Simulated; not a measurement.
# I(V) of Li(100) / 4 layers SrO / Pb(100), part 2 of 3

How does Li(100) / 4 layers SrO / Pb(100) conduct as the bias rises, and where does the voltage fall?

unnamed code; plane-wave DFT, PBE+D3(BJ), PAW files; relaxation of a short slab with its lowest layers held; PAW set soft_1 (the session's first sound run).

So far. Step 2 (Relaxation of a short slab): One spacing between layers goes from 2.40 Å at the start to 1.83 Å. The largest force component on a free atom ends at 0.022 eV/Å, under the tolerance of 0.03, after 14 steps.

## Step 3: Current against voltage

This step: plane-wave DFT, PBE, PAW files; density and current solved under bias between two reservoirs (Landauer), middle relaxed in a short slab, bulk layers laid on; PAW set soft_1.

System of this step: Li(100) / 4 layers SrO / Pb(100). The cell holds 32 atoms: 14 Li, 4 O, 4 Sr and 10 Pb. Its edges and angles: a = 3.510 Å, b = 3.510 Å, c = 71.837 Å, α = 90.0°, β = 90.0°, γ = 90.0°. It derives from SrO and Li and Pb. Regions: left lead, 14 atoms (14 Li); barrier, 8 atoms (4 O and 4 Sr); right lead, 10 atoms (10 Pb). Vacuum lies along c.

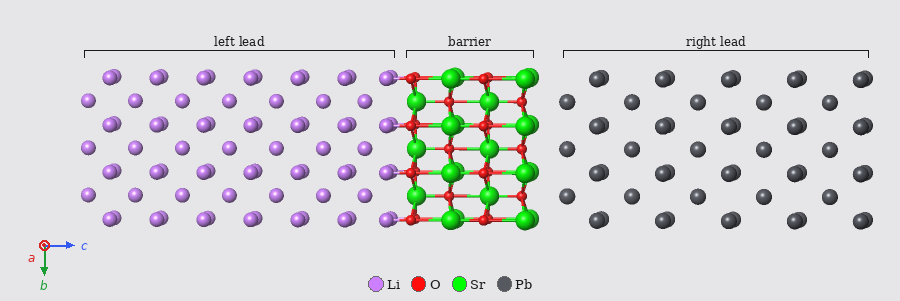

The cell of this step (lithium purple, oxygen red, strontium green, lead dark grey). 1×3×1 cells are drawn. Some periodic images of atoms are drawn too.

Contents of input.yaml:

```yaml
crystal:
  lattice:
    - [3.51, 0.0, 0.0]
    - [0.0, 3.51, 0.0]
    - [0.0, 0.0, 71.8373947039]
  atoms:
    - { symbol: Li, position: [0.5, 0.5, 0.0974422866] }
    - { symbol: Li, position: [0.0, 0.0, 0.1218724598] }
    - { symbol: Li, position: [0.5, 0.5, 0.1463026331] }
    - { symbol: Li, position: [0.0, 0.0, 0.1707328064] }
    - { symbol: Li, position: [0.5, 0.5, 0.1951629796] }
    - { symbol: Li, position: [0.0, 0.0, 0.2195931529] }
    - { symbol: Li, position: [0.5, 0.5, 0.2440233262] }
    - { symbol: Li, position: [0.0, 0.0, 0.2684534995] }
    - { symbol: Li, position: [0.5, 0.5, 0.2928836727] }
    - { symbol: Li, position: [0.0, 0.0, 0.317313846] }
    - { symbol: Li, position: [0.5, 0.5, 0.3417440193] }
    - { symbol: Li, position: [0.0, 0.0, 0.3661741925] }
    - { symbol: Li, position: [0.5, 0.5, 0.3848875125] }
    - { symbol: Li, position: [0.0, 0.0, 0.4093788391] }
    - { symbol: O, position: [0.0, 0.0, 0.4348500834] }
    - { symbol: Sr, position: [0.5, 0.5, 0.438575358] }
    - { symbol: O, position: [0.5, 0.5, 0.4724828296] }
    - { symbol: Sr, position: [0.0, 0.0, 0.4764591551] }
    - { symbol: O, position: [0.0, 0.0, 0.5105264748] }
    - { symbol: Sr, position: [0.5, 0.5, 0.5142847722] }
    - { symbol: O, position: [0.5, 0.5, 0.5479147392] }
    - { symbol: Sr, position: [0.0, 0.0, 0.5536495869] }
    - { symbol: Pb, position: [0.5, 0.5, 0.5952172228] }
    - { symbol: Pb, position: [0.0, 0.0, 0.6283426325] }
    - { symbol: Pb, position: [0.5, 0.5, 0.6626195176] }
    - { symbol: Pb, position: [0.0, 0.0, 0.6968964027] }
    - { symbol: Pb, position: [0.5, 0.5, 0.7311732878] }
    - { symbol: Pb, position: [0.0, 0.0, 0.765450173] }
    - { symbol: Pb, position: [0.5, 0.5, 0.7997270581] }
    - { symbol: Pb, position: [0.0, 0.0, 0.8340039432] }
    - { symbol: Pb, position: [0.5, 0.5, 0.8682808283] }
    - { symbol: Pb, position: [0.0, 0.0, 0.9025577134] }
kpoints:
  mp_grid: { grid: [6, 6, 1] }
hamiltonian:
  xc: pbe
  pseudopotentials: { kind: paw, paw: { folder: soft_1 } }
scf:
  occupations: { method: fermi_dirac, width: 0.1 }
  max_iter: 80
output:
  current_voltage:
    leads: [[4, 6], [27, 29]]
    bias: [0.5, -0.5, 1.0, -1.0]
    kmesh: [16, 16]
    de: 0.036
    electrode_ends: [13, 22]
  write_potential: true
  write_density: true
  volumetric_format: npy
  elf: true
```

Command:

```
$ dft run input.yaml --threads 4 --pin off --max-ram 15360MiB --backend cpu --events-out ev --progress --plain --runs-dir out
```

Numbers of over 12 decimals in the logs are rounded to 6 here.

What it wrote:

```text
[...]
Crystal: 32 atoms, lattice volume = 885.044 Å³
Basis set: ecut = 420 eV, 17229 PW (Γ)
Bands: 155, of which v1, the nominal top of the filled ones, is band 123 counted from 1 (122 counted from 0)
Symmetry: 8 space group operations
[...]
k-points: 10 of 36
[...]
SCF iter   1: F=—  HF=-138428.003077 eV  |F-HF|=—  |Δ(HF+E_count)|=         —  Δρ=6.16e-2  dr2=2.00e3  ethr=3.10e-3  ⟨swp⟩=14.5  Hψ=10205  notcnv=0  defer=24
[...]
SCF iter  14: F=-138411.219917 eV  HF=-138411.219917 eV  |F-HF|=2.04e-10  |Δ(HF+E_count)|=   2.86e-8  Δρ=2.23e-6  dr2=4.57e-8  ethr=4.07e-11  ⟨swp⟩=14.5  Hψ=8701  notcnv=0
SCF 1 converged in 14 iterations: F = -138411.219917 eV  dr2 = 4.57e-8
[...]
bias +0 V, iteration  1: dr2 5.00e-2 eV, mean Fermi level 5.1285 eV
bias +0 V, iteration  2: dr2 4.82e-4 eV, mean Fermi level 5.1329 eV
bias +0 V, iteration  3: dr2 2.79e-4 eV, mean Fermi level 5.1315 eV
bias +0 V, iteration  4: dr2 7.77e-5 eV, mean Fermi level 5.1321 eV
bias +0 V, iteration  5: dr2 6.94e-6 eV, mean Fermi level 5.1323 eV
bias +0 V, iteration  6: dr2 1.14e-6 eV, mean Fermi level 5.1323 eV
bias +0 V, iteration  7: dr2 2.25e-7 eV, mean Fermi level 5.1323 eV
bias +0 V, iteration  8: dr2 7.02e-8 eV, mean Fermi level 5.1324 eV
bias +0.5 V, iteration  1: dr2 1.96e2 eV, mean Fermi level 5.1411 eV
bias +0.5 V, iteration  2: dr2 4.50e1 eV, mean Fermi level 5.1384 eV
bias +0.5 V, iteration  3: dr2 3.59e0 eV, mean Fermi level 5.1394 eV
bias +0.5 V, iteration  4: dr2 3.33e-2 eV, mean Fermi level 5.1347 eV
bias +0.5 V, iteration  5: dr2 1.17e-3 eV, mean Fermi level 5.1352 eV
bias +0.5 V, iteration  6: dr2 2.29e-4 eV, mean Fermi level 5.1342 eV
bias +0.5 V, iteration  7: dr2 2.52e-4 eV, mean Fermi level 5.1342 eV
bias +0.5 V, iteration  8: dr2 2.25e-5 eV, mean Fermi level 5.1344 eV
bias +0.5 V, iteration  9: dr2 2.05e-6 eV, mean Fermi level 5.1343 eV
bias +0.5 V, iteration 10: dr2 1.46e-7 eV, mean Fermi level 5.1344 eV
bias +0.5 V, iteration 11: dr2 4.33e-8 eV, mean Fermi level 5.1344 eV
bias -0.5 V, iteration  1: dr2 1.00e-2 eV, mean Fermi level 5.1284 eV
bias -0.5 V, iteration  2: dr2 2.54e-3 eV, mean Fermi level 5.1358 eV
bias -0.5 V, iteration  3: dr2 5.98e-4 eV, mean Fermi level 5.1329 eV
bias -0.5 V, iteration  4: dr2 2.48e-4 eV, mean Fermi level 5.1318 eV
bias -0.5 V, iteration  5: dr2 3.35e-5 eV, mean Fermi level 5.1308 eV
bias -0.5 V, iteration  6: dr2 2.08e-6 eV, mean Fermi level 5.1301 eV
bias -0.5 V, iteration  7: dr2 7.91e-7 eV, mean Fermi level 5.1301 eV
bias -0.5 V, iteration  8: dr2 7.70e-7 eV, mean Fermi level 5.1299 eV
bias -0.5 V, iteration  9: dr2 5.49e-7 eV, mean Fermi level 5.1299 eV
bias -0.5 V, iteration 10: dr2 3.72e-8 eV, mean Fermi level 5.1299 eV
bias +1 V, iteration  1: dr2 9.63e-3 eV, mean Fermi level 5.1384 eV
bias +1 V, iteration  2: dr2 8.61e-3 eV, mean Fermi level 5.1273 eV
bias +1 V, iteration  3: dr2 2.20e-3 eV, mean Fermi level 5.1317 eV
bias +1 V, iteration  4: dr2 2.61e-4 eV, mean Fermi level 5.1337 eV
bias +1 V, iteration  5: dr2 1.72e-5 eV, mean Fermi level 5.1354 eV
bias +1 V, iteration  6: dr2 7.11e-6 eV, mean Fermi level 5.1355 eV
bias +1 V, iteration  7: dr2 1.59e-6 eV, mean Fermi level 5.1356 eV
bias +1 V, iteration  8: dr2 1.13e-6 eV, mean Fermi level 5.1357 eV
bias +1 V, iteration  9: dr2 2.59e-7 eV, mean Fermi level 5.1357 eV
bias +1 V, iteration 10: dr2 1.90e-8 eV, mean Fermi level 5.1357 eV
bias -1 V, iteration  1: dr2 3.15e-3 eV, mean Fermi level 5.1276 eV
bias -1 V, iteration  2: dr2 7.63e-4 eV, mean Fermi level 5.1266 eV
bias -1 V, iteration  3: dr2 6.08e-5 eV, mean Fermi level 5.1278 eV
bias -1 V, iteration  4: dr2 2.40e-5 eV, mean Fermi level 5.1273 eV
bias -1 V, iteration  5: dr2 1.09e-5 eV, mean Fermi level 5.1273 eV
bias -1 V, iteration  6: dr2 2.37e-6 eV, mean Fermi level 5.1272 eV
bias -1 V, iteration  7: dr2 8.57e-7 eV, mean Fermi level 5.1271 eV
bias -1 V, iteration  8: dr2 1.32e-7 eV, mean Fermi level 5.1271 eV
bias -1 V, iteration  9: dr2 2.39e-8 eV, mean Fermi level 5.1271 eV
transmission: 240 of 2385 steps passed
transmission: 477 of 2385 steps passed
[...]
transmission: 2385 of 2385 steps passed
[...]
SCF converged after 14 iterations
Free energy (F): -138411.219917 eV
[...]
Internal energy: -138410.766094 eV  (E = F + TS)
E sigma→0 (E₀):  -138410.993005 eV
Entropy (-TS):   -0.453824 eV (-14.182 meV/atom)
Fermi energy:    5.128918 eV
[...]
--- Band table (eV; the first three rows and the last of 10) ---
  k-point 0: bands = [... 119 lower, 5.8609, 5.9418, 6.6400, 6.7958, 7.0532, 7.1124, 7.1124, 7.2436, ... 28 higher]
  k-point 1: bands = [... 119 lower, 5.0948, 5.2248, 5.3365, 5.6400, 5.9464, 6.0753, 6.4791, 6.7750, ... 28 higher]
  k-point 2: bands = [... 119 lower, 4.1929, 4.4325, 4.7004, 4.7705, 5.2389, 5.3465, 5.7600, 5.8325, ... 28 higher]
  k-point 9: bands = [... 119 lower, 4.8356, 5.3923, 5.3987, 5.4034, 5.4034, 5.5498, 5.5498, 5.5970, ... 28 higher]
--- Current–voltage curve ---
  leads      : [4, 6] from 7.00 to 26.30 and [27, 29] from 45.14 to 64.84 Å, reservoirs outside 19.28 and 52.30
  electrodes : end at 29.41 and 42.76 Å
  density    : 214 bands, filled at a thermal energy of 1.000e-1 eV; current at 300 K
  bias (V)   current (A)   every other point   every other energy   edges, levels   drop (V)   electrons moved   misfit (meV)   iterations
        +0      0.0000e0            0.0000e0             0.0000e0        0.0000e0     +0.000            0.00e0           45.8   8
      +0.5     2.7095e-8           2.6537e-8            2.7093e-8      1.9606e-11     +0.497           3.69e-3           45.3   11
      -0.5    -3.0857e-8          -3.2027e-8           -3.0856e-8      6.5077e-12     -0.498          -3.69e-3           47.2   10
        +1     5.3632e-8           5.1368e-8            5.3656e-8      5.2271e-10     +0.994           7.35e-3           44.4   10
        -1    -6.9861e-8          -7.4558e-8           -6.9836e-8      2.2930e-11     -0.996          -7.39e-3           48.6   9
  At 0 V the conductance is 5.6586e-8 S, 4.5930e11 S/m².
```

It took 33 min on 4 threads of Arm Neoverse V1, shared host; peak memory 4.7 GiB.

The column dr2 measures how far the density is from self-consistency, as an energy; F and HF (Harris–Foulkes) agree once it is small.

This step gave:

```
free energy                               : -138411.2199 eV
energy at zero smearing                   : -138410.9930 eV
Fermi energy                              : 5.129 eV
conductance at 0 V                        : 4.59e11 S/m²
conductance at 0 V per cell               : 7.30e-4 G₀
current at 0.5 V                          : 2.71e-8 A
voltage drop at 0.5 V                     : 0.4966 V
current at -0.5 V                         : -3.09e-8 A
voltage drop at -0.5 V                    : -0.4978 V
current at 1 V                            : 5.36e-8 A
voltage drop at 1 V                       : 0.9938 V
current at -1 V                           : -6.99e-8 A
voltage drop at -1 V                      : -0.9956 V
cell area                                 : 12.32 Å²
I/V at the lowest positive bias, per cell : 6.99e-4 G₀
```

Cell area 12.320 Å². The current through one cell, I by bias:

| bias (V) | current through one cell, I (nA) |
| --- | --- |
| -1.000 | -69.9 |
| -0.500 | -30.9 |
| 0.000 | 0 |
| 0.500 | 27.1 |
| 1.000 | 53.6 |

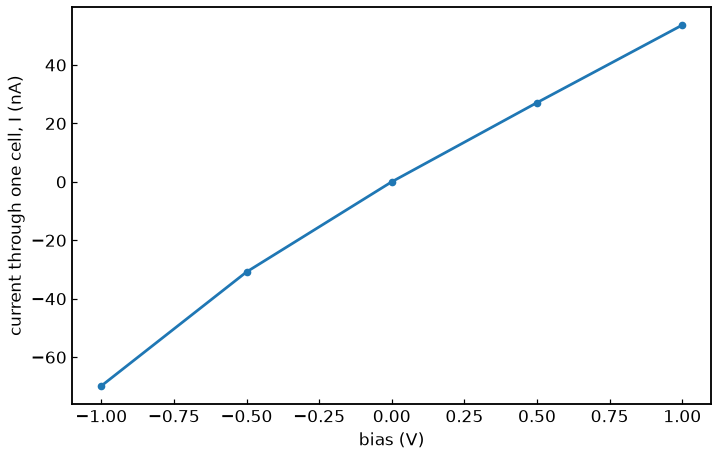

Current through one cell, I against bias.

Curves for up to five of the biases; the window between the two Fermi levels is ±V/2. The transmission per spin, zone mean by energy, zero at the mean Fermi level; read off at these points:

| energy (eV) | 0 V | 0.5 V | -0.5 V | 1 V | -1 V |
| --- | --- | --- | --- | --- | --- |
| -0.70 | - | - | - | 7.7e-4 | 0.00108 |
| -0.60 | - | - | - | 7.0e-4 | 0.00106 |
| -0.50 | - | 7.9e-4 | 9.0e-4 | 6.9e-4 | 9.5e-4 |
| -0.43 | - | 7.5e-4 | 9.4e-4 | 6.2e-4 | 0.00101 |
| -0.40 | - | 7.4e-4 | 9.3e-4 | 6.7e-4 | 9.8e-4 |
| -0.30 | - | 7.2e-4 | 8.7e-4 | 6.7e-4 | 9.2e-4 |
| -0.22 | 7.6e-4 | 7.1e-4 | 7.8e-4 | 6.1e-4 | 9.5e-4 |
| -0.20 | 7.6e-4 | 7.2e-4 | 7.9e-4 | 6.0e-4 | 9.5e-4 |
| -0.10 | 7.4e-4 | 6.8e-4 | 7.8e-4 | 5.8e-4 | 9.4e-4 |
| -0.04 | 7.4e-4 | 0.00103 | 7.8e-4 | 5.9e-4 | 8.9e-4 |
| 0.00 | 7.1e-4 | 6.7e-4 | 8.6e-4 | 6.2e-4 | 9.2e-4 |
| 0.07 | 7.4e-4 | 6.4e-4 | 7.9e-4 | 8.0e-4 | 8.5e-4 |
| 0.10 | 7.3e-4 | 6.4e-4 | 7.8e-4 | 7.7e-4 | 8.4e-4 |
| 0.20 | 8.5e-4 | 7.3e-4 | 7.7e-4 | 6.9e-4 | 8.7e-4 |
| 0.22 | 9.2e-4 | 7.7e-4 | 7.8e-4 | 6.9e-4 | 8.7e-4 |
| 0.30 | - | 9.2e-4 | 8.0e-4 | 7.1e-4 | 8.5e-4 |
| 0.32 | - | 0.00104 | 8.0e-4 | 7.3e-4 | 8.4e-4 |
| 0.40 | - | 8.3e-4 | 8.3e-4 | 7.8e-4 | 8.5e-4 |
| 0.50 | - | 8.8e-4 | 7.9e-4 | 8.7e-4 | 8.7e-4 |
| 0.60 | - | - | - | 8.7e-4 | 9.3e-4 |
| 0.70 | - | - | - | 9.0e-4 | 0.00122 |

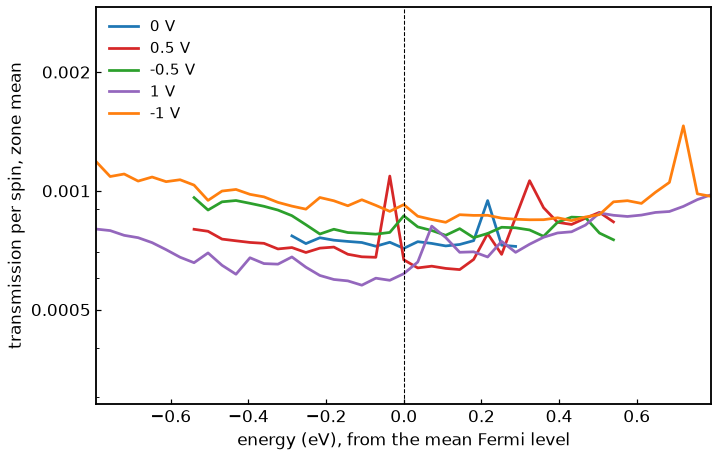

Transmission per spin, zone mean against energy.

Open channels of the leads at 0 V, zone mean against energy, zero at the Fermi level:

| energy (eV) | channels left | channels right |
| --- | --- | --- |
| -0.288 | 1.11 | 1.50 |
| -0.252 | 1.08 | 1.50 |
| -0.216 | 1.11 | 1.50 |
| -0.180 | 1.14 | 1.53 |
| -0.144 | 1.14 | 1.53 |
| -0.108 | 1.16 | 1.53 |
| -0.072 | 1.16 | 1.53 |
| -0.036 | 1.19 | 1.53 |
| 0.000 | 1.16 | 1.53 |
| 0.036 | 1.22 | 1.56 |
| 0.072 | 1.22 | 1.56 |
| 0.108 | 1.22 | 1.53 |
| 0.144 | 1.22 | 1.62 |
| 0.180 | 1.22 | 1.66 |
| 0.216 | 1.25 | 1.63 |
| 0.252 | 1.30 | 1.61 |
| 0.288 | 1.33 | 1.58 |

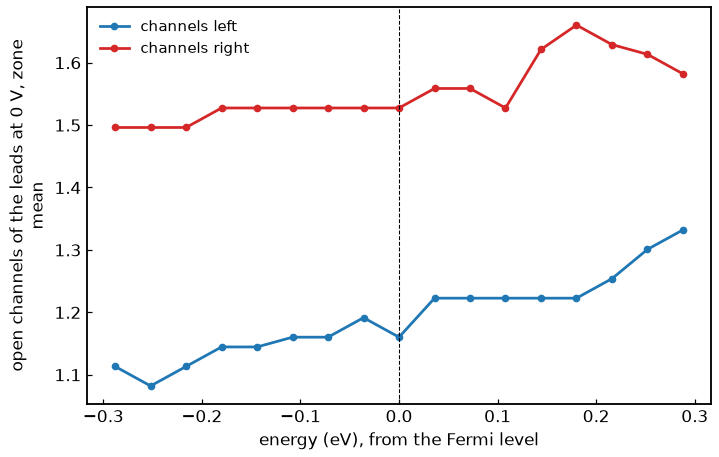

Open channels of the leads at 0 V, zone mean against energy.

[end of part 2 of 3]

[Logs are printed without paths, hosts, clocks, repeated set-up lines and the standing remarks that a program may print on its own settings, such as how far it seeks lower states.]

[Hosts, paths, dates, database ids (printed as entryN), source tags and the programs' standing remarks are cut or masked in the printed files.]
